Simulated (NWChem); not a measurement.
Energy and gradient calculation, with input and output: Si$_{2}$H$_{3}$OF

System: Si$_{2}$H$_{3}$OF, SMILES F[Si]O[SiH3].
Method: MP2/def2-SVPD, RHF (NWChem 7.3.0).

The geometry comes from this level: PBE0-D4/def2-TZVP.

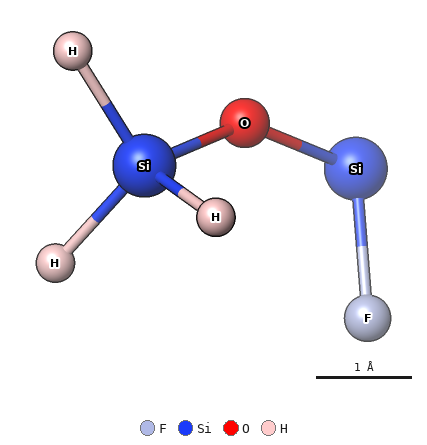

*The structure as given in the input (ball-and-stick view, seen at a tilt).*

Bond lengths as drawn: F–Si 1.62 Å, H–Si 1.48 Å and O–Si 1.63 to 1.66 Å.

### Input
```
start fh3osi2
memory 2200 mb
charge 0

geometry units atomic noautosym nocenter noautoz
F   1.20810191 -3.45725395  3.04000242
Si -0.81012559 -4.09220192  0.83431408
O  -1.01723957 -1.39178329 -0.63230236
Si -0.04837699  1.58188974 -0.76855161
H  -1.33244589  2.79811747 -2.93946899
H  -0.72886737  2.90602083  1.60626721
H   2.72876452  1.65502214 -1.14007177
end

basis spherical bse
* library def2-SVPD
end

scf
thresh 1e-08
maxiter 80
noprint "final vectors analysis"
end

mp2
freeze core 12
tight
end

task mp2 gradient
```

Run as:
```bash
nwchem fh3osi2.nw > fh3osi2.out
```

### The program's output
```
Northwest Computational Chemistry Package (NWChem) 7.3.0
             --------------------------------------------------------

           Job information
           ---------------

    nwchem branch   = 7.3.0
    use scalapack   = T
    input           = fh3osi2.nw
    prefix          = fh3osi2.
    data base       = ./fh3osi2.db
    status          = startup
    nproc           =        1

           Memory information
           ------------------

    heap     =     72089594 doubles =      550.0 Mbytes
    stack    =     72089599 doubles =      550.0 Mbytes
    global   =    144179200 doubles =     1100.0 Mbytes (distinct from heap & stack)
    total    =    288358393 doubles =     2200.0 Mbytes
    verify   = yes
    hardfail = no

           Directory information
           ---------------------

  0 permanent = .
  0 scratch   = .

                                NWChem Input Module
                                -------------------

                             Geometry "geometry" -> ""
                             -------------------------

 Output coordinates in a.u. (scale by  1.000000000 to convert to a.u.)

  No.       Tag          Charge          X              Y              Z
 ---- ---------------- ---------- -------------- -------------- --------------
    1 F                    9.0000     1.20810191    -3.45725395     3.04000242
    2 Si                  14.0000    -0.81012559    -4.09220192     0.83431408
    3 O                    8.0000    -1.01723957    -1.39178329    -0.63230236
    4 Si                  14.0000    -0.04837699     1.58188974    -0.76855161
    5 H                    1.0000    -1.33244589     2.79811747    -2.93946899
    6 H                    1.0000    -0.72886737     2.90602083     1.60626721
    7 H                    1.0000     2.72876452     1.65502214    -1.14007177

      Atomic Mass
      -----------

      F                 18.998400
      Si                27.976930
      O                 15.994910
      H                  1.007825

 Effective nuclear repulsion energy (a.u.)     211.0236358192

            Nuclear Dipole moment (a.u.)
            ----------------------------
        X                 Y               Z
 ---------------- ---------------- ----------------
    -8.6165842300   -70.0347619500    20.7490039300

            XYZ format geometry
            -------------------
     7
 geometry
 F                     0.63930005    -1.82950013     1.60870012
 Si                   -0.42870003    -2.16550015     0.44150003
 O                    -0.53830004    -0.73650005    -0.33460002
 Si                   -0.02560000     0.83710006    -0.40670003
 H                    -0.70510005     1.48070011    -1.55550011
 H                    -0.38570003     1.53780011     0.85000006
 H                     1.44400010     0.87580006    -0.60330004

 ==============================================================================
                                internuclear distances
 ------------------------------------------------------------------------------
       center one      |      center two      | atomic units |       a.u.
 ------------------------------------------------------------------------------
    2 Si               |   1 F                |     3.05638  |     3.05638
    3 O                |   2 Si               |     3.07995  |     3.07995
    4 Si               |   3 O                |     3.13049  |     3.13049
    5 H                |   4 Si               |     2.80017  |     2.80017
    6 H                |   4 Si               |     2.80288  |     2.80288
    7 H                |   4 Si               |     2.80284  |     2.80284
 ------------------------------------------------------------------------------
                         number of included internuclear distances:          6
 ==============================================================================

 ==============================================================================
                                 internuclear angles
 ------------------------------------------------------------------------------
        center 1       |       center 2       |       center 3       |  degrees
 ------------------------------------------------------------------------------
    1 F                |   2 Si               |   3 O                |   101.88
    2 Si               |   3 O                |   4 Si               |   146.38
    3 O                |   4 Si               |   5 H                |   107.72
    3 O                |   4 Si               |   6 H                |   109.68
    3 O                |   4 Si               |   7 H                |   109.71
    5 H                |   4 Si               |   6 H                |   109.90
    5 H                |   4 Si               |   7 H                |   109.89
    6 H                |   4 Si               |   7 H                |   109.91
 ------------------------------------------------------------------------------
                            number of included internuclear angles:          8
 ==============================================================================

 Summary of "ao basis" -> "" (spherical)
 ------------------------------------------------------------------------------
       Tag                 Description            Shells   Functions and Types
 ---------------- ------------------------------  ------  ---------------------
 *                         def2-SVPD                  on all atoms

                      Basis "ao basis" -> "ao basis" (spherical)
                      -----
  [basis functions not shown]

 Summary of "ao basis" -> "ao basis" (spherical)
 ------------------------------------------------------------------------------
       Tag                 Description            Shells   Functions and Types
 ---------------- ------------------------------  ------  ---------------------
 F                         def2-SVPD                 9       23   4s3p2d
 Si                        def2-SVPD                10       24   5s3p2d
 O                         def2-SVPD                 9       23   4s3p2d
 H                         def2-SVPD                 4        8   2s2p

                                 NWChem SCF Module
                                 -----------------

  ao basis        = "ao basis"
  functions       =   118
  atoms           =     7
  closed shells   =    24
  open shells     =     0
  charge          =   0.00
  wavefunction    = RHF
  input vectors   = atomic
  output vectors  = ./fh3osi2.movecs
  use symmetry    = F
  symmetry adapt  = F

 Summary of "ao basis" -> "ao basis" (spherical)
 ------------------------------------------------------------------------------
       Tag                 Description            Shells   Functions and Types
 ---------------- ------------------------------  ------  ---------------------
 F                         def2-SVPD                 9       23   4s3p2d
 Si                        def2-SVPD                10       24   5s3p2d
 O                         def2-SVPD                 9       23   4s3p2d
 H                         def2-SVPD                 4        8   2s2p

 Forming initial guess at       0.1s

      Superposition of Atomic Density Guess
      -------------------------------------

 Sum of atomic energies:        -752.96709886

      Non-variational initial energy
      ------------------------------

 Total energy =    -753.859666
 1-e energy   =   -1464.453642
 2-e energy   =     499.570341
 HOMO         =      -0.295173
 LUMO         =      -0.021347

 Starting SCF solution at       0.7s

 ----------------------------------------------
         Quadratically convergent ROHF

 Convergence threshold     :          1.000E-08
 Maximum no. of iterations :           80
 Final Fock-matrix accuracy:          1.000E-10
 ----------------------------------------------

              iter       energy          gnorm     gmax       time
             ----- ------------------- --------- --------- --------
                 1     -753.6324538571  1.22D+00  2.62D-01      3.0
                 2     -753.7098662714  2.98D-01  5.62D-02      7.7
                 3     -753.7201320233  2.26D-02  4.51D-03     14.0
                 4     -753.7202018026  1.50D-04  2.43D-05     24.6
                 5     -753.7202018054  5.41D-09  1.18D-09     44.1

       Final RHF  results
       ------------------

         Total SCF energy =   -753.720201805438
      One-electron energy =  -1466.416339685659
      Two-electron energy =    501.672502061005
 Nuclear repulsion energy =    211.023635819217

        Time for solution =     43.4s

             Final eigenvalues
             -----------------

              1
    1  -68.8379
    2  -68.8030
    3  -26.2918
    4  -20.5773
    5   -6.1953
    6   -6.1647
    7   -4.3026
    8   -4.3016
    9   -4.3003
   10   -4.2766
   11   -4.2752
   12   -4.2751
   13   -1.5676
   14   -1.3408
   15   -0.8062
   16   -0.7379
   17   -0.6807
   18   -0.6665
   19   -0.6368
   20   -0.5851
   21   -0.5802
   22   -0.4766
   23   -0.4756
   24   -0.3802
   25    0.0520
   26    0.0856
   27    0.0985
   28    0.1142
   29    0.1306
   30    0.1421
   31    0.1476
   32    0.1670
   33    0.1956
   34    0.1968

 center of mass
 --------------
 x =  -0.17733458 y =  -1.60430764 z =   0.50003666

 moments of inertia (a.u.)
 ------------------
         780.969870723116          -5.827115469300         -70.157540327146
          -5.827115469300         276.672647330412         245.232165595907
         -70.157540327146         245.232165595907         643.457882738251

  Mulliken analysis of the total density
  --------------------------------------

    Atom       Charge   Shell Charges
 -----------   ------   -------------------------------------------------------
    1 F    9     9.69   1.99  1.12  0.83  0.06  3.33  2.18  0.17  0.00  0.01
    2 Si  14    12.88   2.00  1.99  1.13  0.31  0.13  5.93  0.76  0.35  0.26  0.01
    3 O    8     8.99   1.99  1.04  0.76  0.08  2.89  2.16  0.05  0.00  0.03
    4 Si  14    13.10   2.00  1.99  0.90 -0.15  0.04  5.94  1.13  0.86  0.30  0.08
    5 H    1     1.09   0.75  0.33  0.01  0.00
    6 H    1     1.13   0.75  0.36  0.01  0.00
    7 H    1     1.13   0.75  0.36  0.01  0.00

       Multipole analysis of the density wrt the origin
       ------------------------------------------------

     L   x y z        total         open         nuclear
     -   - - -        -----         ----         -------
     0   0 0 0      0.000000      0.000000     48.000000

     1   1 0 0     -0.124462      0.000000     -8.616584
     1   0 1 0      0.313995      0.000000    -70.034762
     1   0 0 1     -0.294284      0.000000     20.749004

     2   2 0 0    -28.624975      0.000000     40.387632
     2   1 1 0     -0.167162      0.000000     17.746888
     2   1 0 1     -2.187530      0.000000     28.892193
     2   0 2 0    -29.629027      0.000000    411.562330
     2   0 1 1      1.066124      0.000000   -157.813536
     2   0 0 2    -29.969023      0.000000    116.907840

                   NWChem MP2 Semi-direct Energy/Gradient Module
                   ---------------------------------------------

  Basis functions       =    118
  Molecular orbitals    =    118
  Frozen core           =     12
  Frozen virtuals       =      0
  Active alpha occupied =     12
  Active beta occupied  =     12
  Active alpha virtual  =     94
  Active beta virtual   =     94
  Use MO symmetry       = F
  Use skeleton AO sym   = F

  AO/Fock/Back tols     =   1.0D-11  1.0D-11  1.0D-11

 GA uses MA = F    GA memory limited = T

 Available:
  local mem=  1.26D+08
 global mem=  1.44D+08
 local disk=  0.00D+00
   1 passes of  12:        5242880                     762990                  35393517.
   1 passes of  12: M    126152351           G      144104392           F     120909471.

 Semi-direct pass number   1 of   1  for RHF alpha+beta  at       44.2s
 Done moints_semi at       51.5s
 Done maket at       52.2s
 Done pijab at       52.3s
 Done wijab at       52.3s
 Done lai at       53.6s
 Done nonsep at       77.1s
 Done multipass loop at       77.1s

          -------------------------------------------
          SCF energy                -753.720201805438
          Correlation energy          -0.573570664099
          Singlet pairs               -0.363195070231
          Triplet pairs               -0.210375593868
          Total MP2 energy          -754.293772469537
          -------------------------------------------

          ---------------------------------------------------
                    Spin Component Scaled (SCS) MP2
          Same spin pairs                     -0.140250395912
          Same spin scaling factor             0.333333333333
          Opposite spin pairs                 -0.433320268187
          Opposite spin scaling fact.          1.200000000000
          SCS-MP2 correlation energy          -0.566734453795
          Total SCS-MP2 energy              -754.286936259233
          ---------------------------------------------------

 Start laifock at       77.1s
 Done laifock at       80.0s
                                NWChem CPHF Module
                                ------------------

    scftype = RHF
    nclosed =   24
      nopen =    0
  variables =     2256
  tolerance =   1.0D-06
  max. iter =  100

 SCF residual:    5.4119345846359222E-009

            ----- linear solve (tol: 1.0E-06 prod-acc: 2.7E-14) -----

               iter nbas    rnorm     rnorm-scal   ratio     time
               ---- ---- ----------- ----------- --------- -------
                  1    1  5.8271E-02  4.5176E-01    0.0000    84.7
                  2    2  1.0157E-02  7.8740E-02    0.1743    87.0
                  3    3  2.5249E-03  1.9575E-02    0.2486    89.4
                  4    4  8.6140E-04  6.6781E-03    0.3412    91.8
                  5    5  3.0378E-04  2.3551E-03    0.3527    94.0
                  6    6  6.8590E-05  5.3175E-04    0.2258    96.3
                  7    7  1.4780E-05  1.1459E-04    0.2155    98.6
                  8    8  3.8620E-06  2.9940E-05    0.2613   100.8
                  9    9  9.6632E-07  7.4915E-06    0.2502   102.9
                 10   10  2.1310E-07  1.6521E-06    0.2205   105.1
                 11   11  4.8751E-08  3.7794E-07    0.2288   107.1

 CPHF converged to   3.8D-07 in   11 iters

 Start make_tot_dens at      107.1s
 Done make_tot_dens at      107.2s
                Dipole Moments (a.u.)
                --------------
         Nuclear       SCF       SCF+MP2
       ----------- ----------- -----------
 X      -8.616584   -0.124462   -0.115287
 Y     -70.034762    0.313995    0.294488
 Z      20.749004   -0.294284   -0.274137

 MP2 RHF      natural orbital occupation numbers

              1
    1    2.0000
    2    2.0000
    3    2.0000
    4    2.0000
    5    2.0000
    6    2.0000
    7    2.0000
    8    2.0000
    9    2.0000
   10    2.0000
   11    2.0000
   12    2.0000
   13    1.9891
   14    1.9860
   15    1.9784
   16    1.9743
   17    1.9739
   18    1.9724
   19    1.9715
   20    1.9712
   21    1.9640
   22    1.9619
   23    1.9594
   24    1.9537
   25    0.0363
   26    0.0309
   27    0.0277
   28    0.0240
   29    0.0205
   30    0.0184
   31    0.0148
   32    0.0138
   33    0.0114
   34    0.0106
   35    0.0097
   36    0.0094
   37    0.0076
   38    0.0075
   39    0.0072
   40    0.0060
   41    0.0060
   42    0.0058
   43    0.0055
   44    0.0054
   45    0.0047
   46    0.0045
   47    0.0045
   48    0.0043
   49    0.0042
   50    0.0042
   51    0.0039
   52    0.0035
   53    0.0034
   54    0.0031
   55    0.0028
   56    0.0023
   57    0.0022
   58    0.0022
   59    0.0013
   60    0.0012
   61    0.0012
   62    0.0009
   63    0.0009
   64    0.0009
   65    0.0007
   66    0.0007
   67    0.0007
   68    0.0007
   69    0.0006
   70    0.0005
   71    0.0005
   72    0.0005
   73    0.0004
   74    0.0004
   75    0.0004
   76    0.0004
   77    0.0003
   78    0.0003
   79    0.0003
   80    0.0002
   81    0.0002
   82    0.0002
   83    0.0002
   84    0.0002
   85    0.0002
   86    0.0002
   87    0.0001
   88    0.0001
   89    0.0001
   90    0.0001
   91    0.0001
   92    0.0001
   93    0.0001
   94    0.0001
   95    0.0001
   96    0.0001
   97    0.0001
   98    0.0001
   99    0.0001
  100    0.0001
  101    0.0001
  102    0.0000
  103    0.0000
  104    0.0000
  105    0.0000
  106    0.0000
  107    0.0000
  108    0.0000
  109    0.0000
  110    0.0000
  111    0.0000
  112    0.0000
  113   -0.0000
  114   -0.0000
  115   -0.0002
  116   -0.0002
  117   -0.0002
  118   -0.0003

  MP2 natural orbitals output to ./fh3osi2.mp2nos

                         mp2 ENERGY GRADIENTS

    atom               coordinates                        gradient
                 x          y          z           x          y          z
   1 F       1.208102  -3.457254   3.040002   -0.021658  -0.007337  -0.023444
   2 Si     -0.810126  -4.092202   0.834314    0.020251   0.030796   0.011186
   3 O      -1.017240  -1.391783  -0.632302    0.009326   0.000919   0.011101
   4 Si     -0.048377   1.581890  -0.768552   -0.008193  -0.025541   0.001334
   5 H      -1.332446   2.798117  -2.939469   -0.000449   0.000504  -0.000802
   6 H      -0.728867   2.906021   1.606267   -0.000268   0.000561   0.000815
   7 H       2.728765   1.655022  -1.140072    0.000991   0.000097  -0.000190

                 ----------------------------------------
                 |  Time  |  1-e(secs)   |  2-e(secs)   |
                 ----------------------------------------
                 |  CPU   |       0.02   |      15.22   |
                 ----------------------------------------
                 |  WALL  |       0.02   |      15.22   |
                 ----------------------------------------
 -----------------------
 Task  times  cpu:      125.5s     wall:      125.5s
 Total times  cpu:      125.5s     wall:      125.5s
```

### Summary

- outcome: converged
- total energy: −754.293772 hartree
- SCF energy: −753.720202 hartree
- correlation energy: −0.573571 hartree
- basis functions: 118
- largest force: 1.981 eV/Å
- hardware: 1 thread of AMD EPYC 7571, 16 GiB of memory available, shared host
- wall time: 2.1 min
- peak memory: 0.49 GiB
